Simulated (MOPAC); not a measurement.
# Si2H5BrO (SMILES O[SiH2][SiH2]Br): a chain of runs, part 4 of 4

MOPAC 23.2.5. Earlier steps stand in the parts before.

### Step 7. The doublet anion: a geometry optimisation at PM7 (run 6)

Input file input.mop:

```
pm7 uhf charge=-1 gnorm=0.01 cycles=200 threads=1 aux(precision=6)
BrH5OSi2, PM7

O -0.192703 1 0.905878 1 -1.711533 1
Si 0.508799 1 0.782632 1 -0.285778 1
Si -0.038937 1 -1.065858 1 0.808512 1
Br -2.222066 1 -1.086010 1 1.103418 1
H -1.112065 1 1.060034 1 -1.936929 1
H 0.206692 1 1.933094 1 0.576297 1
H 1.950678 1 0.806269 1 -0.554034 1
H 0.366607 1 -2.252759 1 0.049954 1
H 0.639493 1 -1.120083 1 2.106286 1
```

Run with:

```bash
$ mopac input.mop
```

input.out, cut to the lines that bear on the results:

```text
MOPAC v23.2.5
PM7 CALCULATION RESULTS
[...]
 *  GNORM      - EXIT WHEN GRADIENT NORM DROPS BELOW 0.010
[...]
           Empirical Formula: H5 O Si2 Br  =     9 atoms
      MOLECULAR POINT GROUP   :   C1
[...]
 CYCLE:     1 TIME:   0.043 TIME LEFT:  2.00D  GRAD.:   114.042 HEAT: -117.6138
[...]
 CYCLE:    96 TIME:   0.012 TIME LEFT:  2.00D  GRAD.:     0.077 HEAT: -133.1333
[...]
     SCF FIELD WAS ACHIEVED
[...]
          FINAL HEAT OF FORMATION =       -133.13327 KCAL/MOL =    -557.02959 KJ/MOL
          COSMO AREA              =        144.87 SQUARE ANGSTROMS
          COSMO VOLUME            =        143.78 CUBIC ANGSTROMS
          GRADIENT NORM           =          0.07743          =       0.02581 PER ATOM
          IONIZATION POTENTIAL    =          2.920069 EV
          ALPHA SOMO LUMO (EV)    =         -2.920  5.127
          BETA  SOMO LUMO (EV)    =         -5.055  4.009
          NO. OF ALPHA ELECTRONS  =         14
          NO. OF BETA  ELECTRONS  =         13
          MOLECULAR WEIGHT        =        157.1139         POINT GROUP:  C1
[...]
                    (S**2)  =    0.751486
[...]
 * JOB ENDED NORMALLY *
[...]
```

Run time: 1.4 s. Hardware: 1 thread of Arm Neoverse N1, shared host.

The path in brief:

```csv
step,energy from the first frame kept (eV),largest force (eV/Å)
0,0.0000,3.6527
4,-0.5589,0.7352
8,-0.5993,0.1813
12,-0.6256,0.1497
16,-0.6389,0.1082
20,-0.6497,0.0809
24,-0.6544,0.0412
28,-0.6568,0.0431
32,-0.6595,0.0525
36,-0.6615,0.0478
40,-0.6667,0.0579
44,-0.6706,0.0559
48,-0.6717,0.0274
52,-0.6726,0.0243
56,-0.6728,0.0178
60,-0.6730,0.0097
64,-0.6730,0.0039
68,-0.6730,0.0086
72,-0.6730,0.0046
76,-0.6730,0.0055
80,-0.6730,0.0018
84,-0.6730,0.0037
88,-0.6730,0.0012
92,-0.6726,0.0854
95,-0.6730,0.0018
```

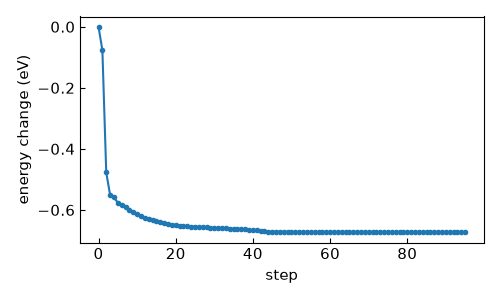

Energy along the run.

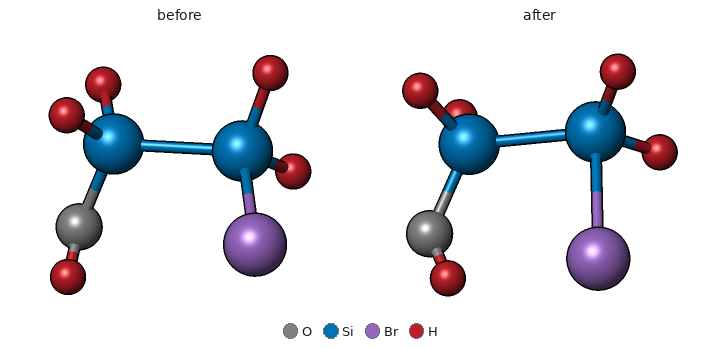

Before and after, at one scale.

After the run. Bond lengths: O1–Si2 1.620 Å, Si2–Si3 2.191 Å, Si3–Br4 2.573 Å, O1–H5 0.964 Å, Si2–H6 1.466 Å, Si2–H7 1.465 Å, Si3–H8 1.451 Å, Si3–H9 1.451 Å. Some angles: O1–Si2–Si3 117.7°, Si2–Si3–Br4 96.2°, O1–Si2–H6 108.5°, O1–Si2–H7 104.6°, Si3–Si2–H6 107.8°, Si3–Si2–H7 110.3°, Si2–O1–H5 125.6°, Si2–Si3–H8 119.6°, Si2–Si3–H9 120.1°, Br4–Si3–H8 99.7°.

### Step 8. Results

The summary covers parts 1 to 4.

| quantity | value |
| --- | --- |
| run 1, PM7: dipole moment | 1.03 D |
| run 1, PM7: HOMO energy | -10.21 eV |
| run 1, PM7: LUMO energy | -0.42 eV |
| run 1, PM7: HOMO–LUMO gap | 9.78 eV |
| run 1, PM7: heat of formation | -96.2 kcal/mol |
| run 2, PM7: lowest harmonic wavenumber | 46 cm⁻¹ |
| run 2, PM7: highest harmonic wavenumber | 2732 cm⁻¹ |
| run 2, PM7: zero-point energy | 123.0 kJ/mol |
| run 4, INDO/S(6 orbitals): dipole moment | 2.57 D |
| run 4, INDO/S(6 orbitals): HOMO energy | -10.37 eV |
| run 4, INDO/S(6 orbitals): LUMO energy | -1.55 eV |
| run 4, INDO/S(6 orbitals): HOMO–LUMO gap | 8.82 eV |
| run 4, INDO/S(6 orbitals): lowest excitation energy within this active space | 4.19 eV |
| doublet anion, run 5: total energy | -29.07191 Eh |
| doublet anion, run 5: HOMO energy (over α and β) | -1.42 eV |
| doublet anion, run 5: LUMO energy (over α and β) | 5.30 eV |
| doublet anion, run 5: dispersion energy | -1.76 kJ/mol |
| doublet anion, run 5: heat of formation | -117.6 kcal/mol |
| doublet anion, run 5: ⟨S²⟩ | 0.753 |
| doublet anion, run 6: HOMO energy (over α and β) | -2.92 eV |
| doublet anion, run 6: LUMO energy (over α and β) | 4.01 eV |
| doublet anion, run 6: heat of formation | -133.1 kcal/mol |
| doublet anion, run 6: ⟨S²⟩ | 0.751 |
| vertical electron affinity (to the doublet anion) | 0.927 eV |
| adiabatic electron affinity (to the doublet anion, no zero-point term) | 1.600 eV |

In words: At fixed nuclei the extra electron is bound by 0.93 eV (89.4 kJ/mol). A minimal valence basis can't be trusted even for the sign of an electron affinity. The adiabatic electron affinity (to the doublet anion, no zero-point term) is 1.60 eV (154 kJ/mol). The optimisation (run 1, PM7) took 56 steps and changed the energy by -0.147 eV. All 21 modes (run 2, PM7) are real, so the shape is a minimum at this level. The brightest of the 4 transitions from the ground state lies at 5.51 eV (225 nm, f = 0.125); the lowest, at 4.19 eV, has f = 0.002.
